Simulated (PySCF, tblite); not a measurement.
# C₂H₃FO₂: metal-cation adducts, part 2 of 4

tblite 0.8.0 and PySCF 2.14.0. Atoms count from 0.

### 8 Optimising the geometry with GFN2-xTB

This step treats C2H3AgFO2+, `O=COCF.[Ag+]`.

Job settings and geometry (Å):

```
{"job": {"kind": "relax", "xc": "GFN2-xTB", "basis": "xTB"}, "charge": 1, "multiplicity": 1}
O      1.363100     1.107000     0.502700
C      1.316300    -0.013000     0.090800
O      0.232000    -0.752700    -0.181200
C     -1.028200    -0.057000    -0.083900
F     -1.287300     0.622600    -1.197500
H      2.198300    -0.657200    -0.063800
H     -0.999800     0.628900     0.767000
H     -1.761900    -0.848300     0.062400
Ag     0.336500    -2.910900    -0.670300
```

Standard output:

```text
step      E/eV     max force
  0    -601.04509    2.946
  1    -601.07026    3.753
  2    -601.14836    0.507
  3    -601.16246    0.439
  4    -601.18182    0.261
  5    -601.18578    0.245
  6    -601.19607    0.274
  7    -601.20080    0.242
  8    -601.20409    0.155
  9    -601.20646    0.140
 10    -601.20960    0.176
 11    -601.21318    0.169
 12    -601.21701    0.183
 13    -601.22092    0.208
 14    -601.22555    0.212
 15    -601.23047    0.193
 16    -601.23460    0.193
 17    -601.23758    0.143
 18    -601.24024    0.146
 19    -601.24445    0.223
 20    -601.25396    0.376
 21    -601.27388    0.669
 22    -601.29454    1.114
 23    -601.33144    1.371
 24    -601.36658    0.781
 25    -601.42460    0.801
 26    -601.46290    0.539
 27    -601.49616    0.484
 28    -601.52775    0.487
 29    -601.54583    0.424
 30    -601.56184    0.434
 31    -601.57763    0.468
 32    -601.59425    0.445
 33    -601.60732    0.355
 34    -601.61977    0.522
 35    -601.63382    0.540
 36    -601.64735    0.389
 37    -601.65574    0.297
 38    -601.66116    0.239
 39    -601.66635    0.354
 40    -601.67274    0.331
 41    -601.67790    0.237
 42    -601.68070    0.171
 43    -601.68269    0.166
 44    -601.68455    0.164
 45    -601.68650    0.124
 46    -601.68768    0.069
 47    -601.68829    0.067
 48    -601.68873    0.086
 49    -601.68924    0.092
 50    -601.68974    0.084
 51    -601.69013    0.071
 52    -601.69051    0.065
 53    -601.69110    0.067
 54    -601.69215    0.100
 55    -601.69381    0.117
 56    -601.69593    0.139
 57    -601.69802    0.106
 58    -601.69954    0.102
 59    -601.70049    0.082
 60    -601.70108    0.061
 61    -601.70136    0.079
 62    -601.70154    0.072
 63    -601.70170    0.043
 64    -601.70198    0.039
 65    -601.70223    0.060
 66    -601.70278    0.084
 67    -601.70355    0.095
 68    -601.70474    0.108
 69    -601.70614    0.124
 70    -601.70744    0.134
 71    -601.70835    0.126
 72    -601.70874    0.032
 73    -601.70851    0.243
 74    -601.70897    0.029
 75    -601.70901    0.043
 76    -601.70907    0.038
 77    -601.70911    0.032
 78    -601.70923    0.013
 79    -601.70924    0.003
```

Relaxation path: (not every step is listed)

```
step  energy from step 0 (eV)  largest force (eV/Å)
   0                   0.0000                2.9458
   1                  -0.0252                3.7533
   2                  -0.1033                0.5069
   3                  -0.1174                0.4389
   4                  -0.1367                0.2609
   5                  -0.1407                0.2448
   6                  -0.1510                0.2740
   7                  -0.1557                0.2422
   8                  -0.1590                0.1548
  14                  -0.1805                0.2115
  20                  -0.2089                0.3762
  26                  -0.4178                0.5386
  32                  -0.5492                0.4445
  38                  -0.6161                0.2385
  44                  -0.6395                0.1641
  50                  -0.6447                0.0844
  56                  -0.6508                0.1389
  62                  -0.6565                0.0716
  68                  -0.6597                0.1085
  74                  -0.6639                0.0288
  75                  -0.6639                0.0434
  76                  -0.6640                0.0383
  77                  -0.6640                0.0323
  78                  -0.6641                0.0132
  79                  -0.6642                0.0032
```

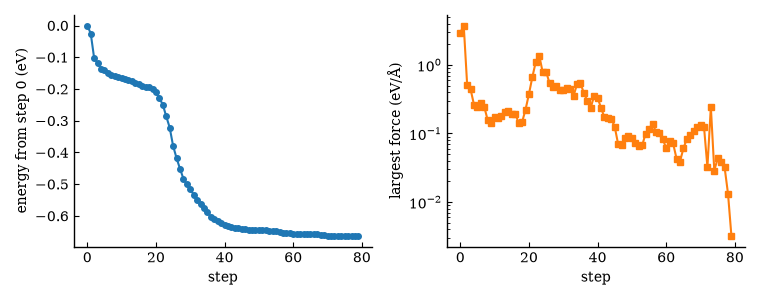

Energy and largest force along the relaxation.

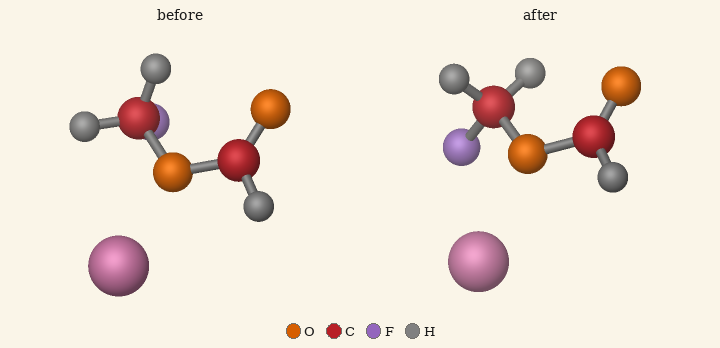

Before and after, at one scale.

Close pairs (by a distance rule), those that changed most:

```csv
bond,before (Å),after (Å),change (Å)
F4–Ag8,3.924,2.462,-1.463
O2–Ag8,2.215,2.462,+0.246
C1–O2,1.340,1.390,+0.049
C3–F4,1.330,1.378,+0.048
O2–C3,1.443,1.416,-0.027
O0–C1,1.194,1.174,-0.020
C3–H7,1.089,1.097,+0.008
C3–H6,1.093,1.100,+0.007
```

The next job starts from the end point, and lists it.

### 9 Harmonic vibrations with GFN2-xTB

Job settings and geometry (Å):

```
{"job": {"kind": "ir", "xc": "GFN2-xTB", "basis": "xTB"}, "charge": 1, "multiplicity": 1}
O      1.291906     1.129612     0.717087
C      1.373696    -0.010500     0.447414
O      0.294155    -0.782279     0.034459
C     -0.953197    -0.119056    -0.057013
F     -1.504225    -0.584136    -1.231572
H      2.256037    -0.661546     0.482632
H     -0.821050     0.970372    -0.131867
H     -1.617980    -0.415906     0.763855
Ag     0.049651    -2.407226    -1.798751
```

Standard output:

```text
mode    cm-1     km/mol
  1      37.0      5.36
  2      86.8      5.66
  3     127.8      0.63
  4     159.8      5.90
  5     264.0     15.43
  6     300.7     31.53
  7     481.1     30.43
  8     720.0     17.19
  9     909.2    149.70
 10     923.9     19.15
 11     968.4    338.15
 12    1033.3    103.70
 13    1051.3     35.25
 14    1144.7      4.47
 15    1258.4      3.08
 16    1274.9     20.86
 17    1385.6     13.28
 18    1851.3    376.70
 19    2892.6     14.43
 20    2895.7      8.80
 21    2924.7      4.05
ZPE 135.724  H(298)-E 157.251  G(298)-E 48.056 kJ/mol  S 366.24 J/(mol K)
```

Which atoms move in the most intense modes:

```
cm⁻¹  km/mol                               atoms
 301    31.5  C1 19 %, H5 17 %, O2 17 %, O0 15 %
 481    30.4           F4 41 %, O2 29 %, C3 11 %
 909   149.7           C1 32 %, O2 28 %, C3 23 %
 968   338.1           C3 47 %, O2 20 %, F4 19 %
1033   103.7  C3 33 %, O2 28 %, H7 15 %, F4 12 %
1051    35.2  C3 34 %, H6 28 %, O2 14 %, H7 14 %
1275    20.9                             H5 86 %
1851   376.7                    C1 54 %, O0 43 %
```

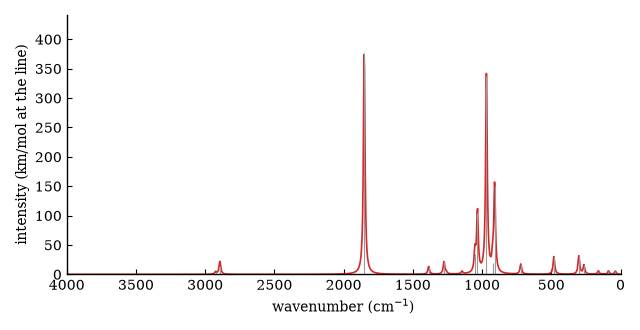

The infrared spectrum from these modes, unscaled. Lines are broadened to a width of 14 cm⁻¹ (Lorentzian).

### 10 Geometry optimisation with GFN2-xTB

This step treats C2H3AlFO2+, `O=COCF.[Al+]`.

Job settings and geometry (Å):

```
{"job": {"kind": "relax", "xc": "GFN2-xTB", "basis": "xTB"}, "charge": 1, "multiplicity": 1}
O      1.363100     1.107000     0.502700
C      1.316300    -0.013000     0.090800
O      0.232000    -0.752700    -0.181200
C     -1.028200    -0.057000    -0.083900
F     -1.287300     0.622600    -1.197500
H      2.198300    -0.657200    -0.063800
H     -0.999800     0.628900     0.767000
H     -1.761900    -0.848300     0.062400
Al    -1.889400     1.676900    -2.623500
```

Standard output:

```text
step      E/eV     max force
  0    -523.25949    4.593
  1    -523.63785    1.902
  2    -523.73428    2.176
  3    -523.80554    1.228
  4    -523.86522    0.732
  5    -523.93778    1.692
  6    -523.97789    0.675
  7    -524.02184    0.603
  8    -524.07826    0.479
  9    -524.09233    0.413
 10    -524.11877    0.346
 11    -524.12697    0.250
 12    -524.13155    0.147
 13    -524.13346    0.101
 14    -524.13423    0.084
 15    -524.13463    0.069
 16    -524.13509    0.056
 17    -524.13552    0.062
 18    -524.13583    0.063
 19    -524.13605    0.049
 20    -524.13630    0.052
 21    -524.13662    0.054
 22    -524.13686    0.041
 23    -524.13696    0.020
 24    -524.13700    0.022
 25    -524.13705    0.025
 26    -524.13712    0.027
 27    -524.13720    0.027
 28    -524.13727    0.028
 29    -524.13734    0.032
 30    -524.13745    0.040
 31    -524.13762    0.047
 32    -524.13781    0.038
 33    -524.13792    0.026
 34    -524.13797    0.022
 35    -524.13802    0.026
 36    -524.13811    0.033
 37    -524.13826    0.042
 38    -524.13849    0.057
 39    -524.13876    0.061
 40    -524.13903    0.047
 41    -524.13924    0.048
 42    -524.13941    0.038
 43    -524.13959    0.043
 44    -524.13985    0.061
 45    -524.14045    0.104
 46    -524.13639    0.818
 47    -524.14172    0.177
 48    -524.14338    0.158
 49    -524.13615    1.336
 50    -524.14641    0.133
 51    -524.14887    0.174
 52    -524.13073    1.157
 53    -524.15879    0.436
 54    -524.16966    1.422
 55    -524.20982    1.462
 56    -524.29852    1.108
 57    -524.40546    1.167
 58    -524.48743    2.807
 59    -524.53837    1.613
 60    -524.61661    1.041
 61    -524.68467    1.126
 62    -524.78399    1.295
 63    -524.84961    1.460
 64    -524.95804    1.071
 65    -525.07377    1.903
 66    -525.19271    1.247
 67    -525.29104    0.840
 68    -525.33661    0.975
 69    -525.40475    0.732
 70    -525.47021    0.910
 71    -525.49710    0.610
 72    -525.57599    1.040
 73    -525.63907    0.742
 74    -525.67654    0.784
 75    -525.71600    0.801
 76    -525.74600    1.245
 77    -525.78611    0.641
 78    -525.81905    0.438
 79    -525.84038    0.738
 80    -525.86313    0.407
 81    -525.87685    0.945
 82    -525.90773    0.476
 83    -525.93776    0.759
 84    -525.97093    0.713
 85    -525.98557    1.046
 86    -526.02091    0.691
 87    -526.04480    0.626
 88    -526.01970    1.254
 89    -526.06254    0.684
 90    -526.08085    0.609
 91    -526.10245    0.327
 92    -526.13987    1.083
 93    -526.24299    1.338
 94    -526.27783    2.431
 95    -526.15264    2.962
 96    -526.24020    2.317
 97    -526.20620    2.598
 98    -526.33847    1.950
 99    -526.49326    2.498
100    -526.63126    4.016
101    -526.80469    2.845
102    -527.02720    1.607
103    -527.24687    1.016
104    -527.30873    0.867
105    -527.34848    0.719
106    -527.40744    1.134
107    -527.46176    1.281
108    -527.49412    1.047
109    -527.53257    0.729
110    -527.54914    0.581
111    -527.56175    0.315
112    -527.56664    0.169
113    -527.56848    0.239
114    -527.56949    0.119
115    -527.57035    0.086
116    -527.57096    0.101
117    -527.57175    0.110
118    -527.57314    0.107
119    -527.57408    0.122
120    -527.57485    0.081
121    -527.57510    0.055
122    -527.57518    0.019
123    -527.57521    0.011
124    -527.57522    0.006
```

Relaxation path: (not every step is listed) (the energy doesn't fall at every step)

| step | energy from step 0 (eV) | largest force (eV/Å) |
| --- | --- | --- |
| 0 | 0.0000 | 4.5933 |
| 1 | -0.3784 | 1.9016 |
| 2 | -0.4748 | 2.1764 |
| 3 | -0.5460 | 1.2284 |
| 4 | -0.6057 | 0.7320 |
| 5 | -0.6783 | 1.6923 |
| 6 | -0.7184 | 0.6746 |
| 7 | -0.7623 | 0.6026 |
| 8 | -0.8188 | 0.4791 |
| 19 | -0.8766 | 0.0493 |
| 30 | -0.8780 | 0.0399 |
| 41 | -0.8797 | 0.0480 |
| 52 | -0.8712 | 1.1566 |
| 63 | -1.5901 | 1.4601 |
| 74 | -2.4171 | 0.7839 |
| 85 | -2.7261 | 1.0458 |
| 96 | -2.9807 | 2.3166 |
| 107 | -4.2023 | 1.2806 |
| 118 | -4.3136 | 0.1067 |
| 119 | -4.3146 | 0.1216 |
| 120 | -4.3154 | 0.0807 |
| 121 | -4.3156 | 0.0548 |
| 122 | -4.3157 | 0.0190 |
| 123 | -4.3157 | 0.0110 |
| 124 | -4.3157 | 0.0057 |

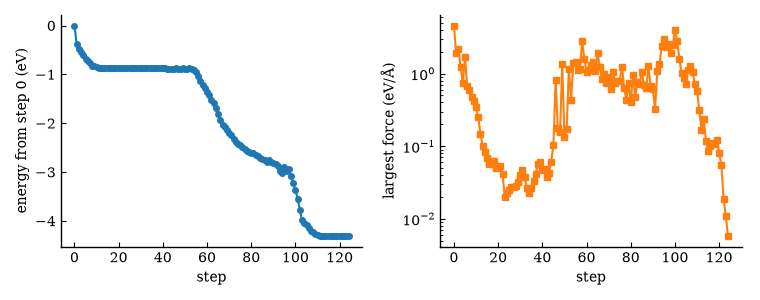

Energy and largest force along the relaxation.

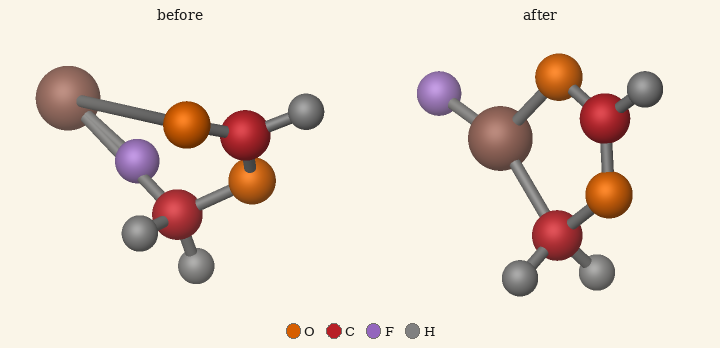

The geometry before (left) and after (right).

Close pairs (by a distance rule), those that changed most:

```csv
bond,before (Å),after (Å),change (Å)
O0–Al8,4.547,1.798,-2.749
C3–F4,1.330,3.574,+2.244
C3–Al8,3.193,2.042,-1.151
F4–Al8,1.873,1.614,-0.259
C1–O2,1.340,1.262,-0.079
O0–C1,1.194,1.253,+0.059
C3–H7,1.089,1.099,+0.010
C3–H6,1.093,1.100,+0.006
```

The final coordinates are the input of the step that follows.

### 11 Harmonic vibrations with GFN2-xTB

Job settings and geometry (Å):

```
{"job": {"kind": "ir", "xc": "GFN2-xTB", "basis": "xTB"}, "charge": 1, "multiplicity": 1}
O      0.773073     0.808842    -1.227767
C      1.190880     0.115785    -0.271142
O      0.432119    -0.445073     0.566699
C     -0.991982    -0.267525     0.399499
F     -1.709878     1.736554    -2.471754
H      2.267514    -0.037101    -0.117376
H     -1.366580     0.174656     1.334025
H     -1.430112    -1.274152     0.339656
Al    -1.021880     0.895122    -1.278851
```

Standard output:

```text
mode    cm-1     km/mol
  1      65.0      0.71
  2     140.0     24.06
  3     198.2     12.17
  4     337.0     12.81
  5     439.0     58.92
  6     495.4     56.49
  7     579.5      6.13
  8     599.3     56.13
  9     794.2     48.65
 10     902.1     18.02
 11     917.0      0.09
 12     919.4    140.69
 13    1086.8      9.19
 14    1120.4     15.48
 15    1227.7      6.84
 16    1307.0     30.12
 17    1361.0     76.59
 18    1523.9    453.92
 19    2878.7     32.87
 20    2904.5     53.82
 21    2914.4     30.92
ZPE 135.837  H(298)-E 155.100  G(298)-E 55.793 kJ/mol  S 333.08 J/(mol K)
```

Which atoms move in the most intense modes:

```
cm⁻¹  km/mol                               atoms
 439    58.9  C1 27 %, H5 25 %, O2 25 %, O0 11 %
 495    56.5                   O0 42 %, Al8 39 %
 599    56.1           H7 35 %, H6 32 %, C3 24 %
 794    48.6  C1 27 %, O2 24 %, C3 22 %, O0 19 %
 919   140.7                   Al8 49 %, F4 44 %
1361    76.6                    H7 40 %, H6 40 %
1524   453.9           C1 66 %, O0 18 %, O2 13 %
2904    53.8                    H7 50 %, H6 42 %
```

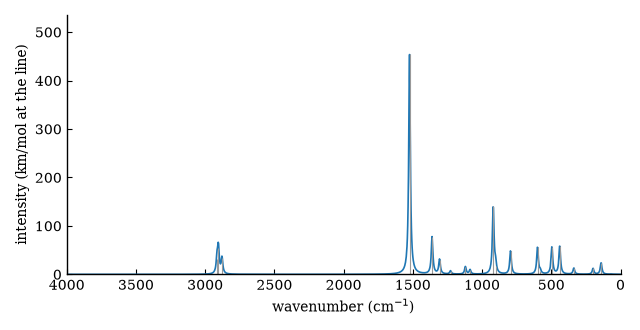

The infrared spectrum from these modes, unscaled. Lines are broadened to a width of 14 cm⁻¹ (Lorentzian).

### 12 Optimising the geometry at B3LYP/6-31G*

This step treats C2H3AlFO2+, `O=COCF.[Al+]`.

The job, as its differences from that of step 11:

```diff
@@ -1,2 +1,2 @@
-{"job": {"kind": "ir", "xc": "GFN2-xTB", "basis": "xTB"}, "charge": 1, "multiplicity": 1}
+{"job": {"xc": "B3LYP", "basis": "6-31G*", "grid": 1, "kind": "geom"}, "charge": 1, "multiplicity": 1}
 O      0.773073     0.808842    -1.227767
```

Standard output:

```text
step   0  E = -570.56081625  max force = 0.033501
step   1  E = -570.56464637  max force = 0.007371
step   2  E = -570.56499863  max force = 0.005583
step   3  E = -570.56519672  max force = 0.002070
step   4  E = -570.56528294  max force = 0.001469
step   5  E = -570.56533439  max force = 0.001343
step   6  E = -570.56534143  max force = 0.001118
step   7  E = -570.56534759  max force = 0.000683
step   8  E = -570.56535095  max force = 0.001040
step   9  E = -570.56535576  max force = 0.000742
step  10  E = -570.56535954  max force = 0.000270
optimisation converged
```

Run time: 54 s. Hardware: 1 thread of Intel Xeon at 2.70GHz, shared host.

Relaxation path:

| step | energy from step 0 (eV) | largest force component (eV/Å) |
| --- | --- | --- |
| 0 | 0.0000 | 1.7227 |
| 1 | -0.1042 | 0.3790 |
| 2 | -0.1138 | 0.2871 |
| 3 | -0.1192 | 0.1064 |
| 4 | -0.1215 | 0.0755 |
| 5 | -0.1229 | 0.0691 |
| 6 | -0.1231 | 0.0575 |
| 7 | -0.1233 | 0.0351 |
| 8 | -0.1234 | 0.0535 |
| 9 | -0.1235 | 0.0382 |
| 10 | -0.1236 | 0.0139 |

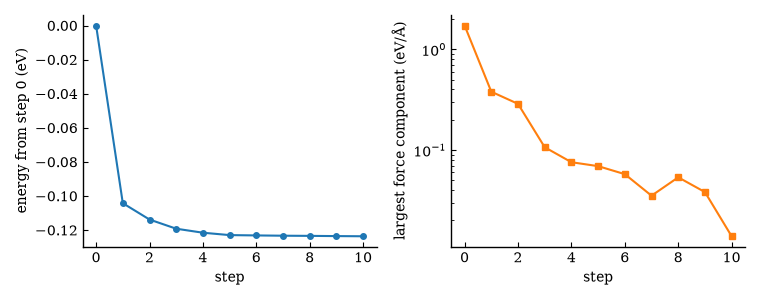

Energy and force, step by step.

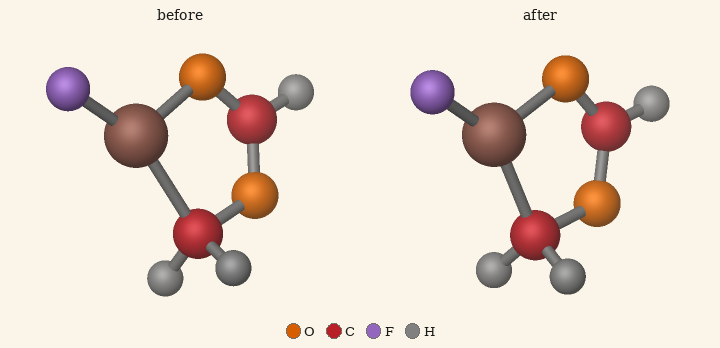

The geometry before (left) and after (right).

Distances of close pairs at the start and the end, largest changes first:

```csv
bond,before (Å),after (Å),change (Å)
C3–Al8,2.042,1.974,-0.068
O2–C3,1.445,1.494,+0.050
O0–Al8,1.798,1.836,+0.038
C1–O2,1.262,1.286,+0.024
O0–C1,1.253,1.270,+0.017
C1–H5,1.098,1.090,-0.008
C3–H6,1.100,1.093,-0.007
C3–H7,1.099,1.093,-0.007
```

The next job starts from the end point, and lists it.

```
                         at the end point                value
  point group (found at 0.08 Å tolerance)                   Cs
rotational constants (GHz, main isotopes)  7.047, 2.173, 1.678
```

### 13 Single point (C2H3AlFO2+): PBE0-D3(BJ)/def2-TZVP

Geometry: B3LYP/6-31G*.

Job settings and geometry (Å):

```
{"job": {"kind": "sp", "xc": "PBE0", "basis": "def2-TZVP", "d3": "d3bj", "grid": 2}, "charge": 1, "multiplicity": 1}
O      0.899512     0.933938    -1.050191
C      1.232818     0.081045    -0.170342
O      0.381082    -0.597076     0.513587
C     -1.060847    -0.331137     0.225001
F     -1.692041     2.021710    -2.228140
H      2.283507    -0.114077     0.044697
H     -1.490756    -0.024537     1.181465
H     -1.481379    -1.302022    -0.047220
Al    -0.927805     1.037189    -1.192088
```

Standard output:

```text
coarse grid: 8920 points
cycle   1  E = -570.1031589983  dE =  1.154e+00  |g| = 9.588e-01  |ddm| = 2.562e+00
cycle   2  E = -569.8056248062  dE =  2.975e-01  |g| = 1.669e+00  |ddm| = 1.337e+00
cycle   3  E = -570.2632305010  dE = -4.576e-01  |g| = 1.226e-01  |ddm| = 8.103e-01
cycle   4  E = -570.2644897616  dE = -1.259e-03  |g| = 9.259e-02  |ddm| = 1.076e-01
cycle   5  E = -570.2659046920  dE = -1.415e-03  |g| = 2.321e-02  |ddm| = 4.779e-02
cycle   6  E = -570.2659810248  dE = -7.633e-05  |g| = 8.603e-03  |ddm| = 1.272e-02
cycle   7  E = -570.2659936608  dE = -1.264e-05  |g| = 1.530e-03  |ddm| = 4.789e-03
cycle   8  E = -570.2659940284  dE = -3.676e-07  |g| = 5.016e-04  |ddm| = 1.156e-03
final grid: 84448 points
cycle   9  E = -570.2660346189  dE = -3.709e-05  |g| = 1.099e-02  |ddm| = 2.771e-02
cycle  10  E = -570.2660070258  dE =  2.759e-05  |g| = 1.665e-02  |ddm| = 1.208e-02
cycle  11  E = -570.2660555958  dE = -4.857e-05  |g| = 1.188e-03  |ddm| = 7.317e-03
cycle  12  E = -570.2660558397  dE = -2.439e-07  |g| = 4.780e-04  |ddm| = 8.953e-04
cycle  13  E = -570.2660558791  dE = -3.937e-08  |g| = 2.100e-04  |ddm| = 3.159e-04
cycle  14  E = -570.2660558868  dE = -7.666e-09  |g| = 3.137e-05  |ddm| = 1.056e-04
converged SCF energy = -570.2660558868
```

Run time: 16 s. Hardware: 1 thread of Intel Xeon at 2.70GHz, shared host; peak memory 0.66 GiB.

(Continued in part 3 of 4.)
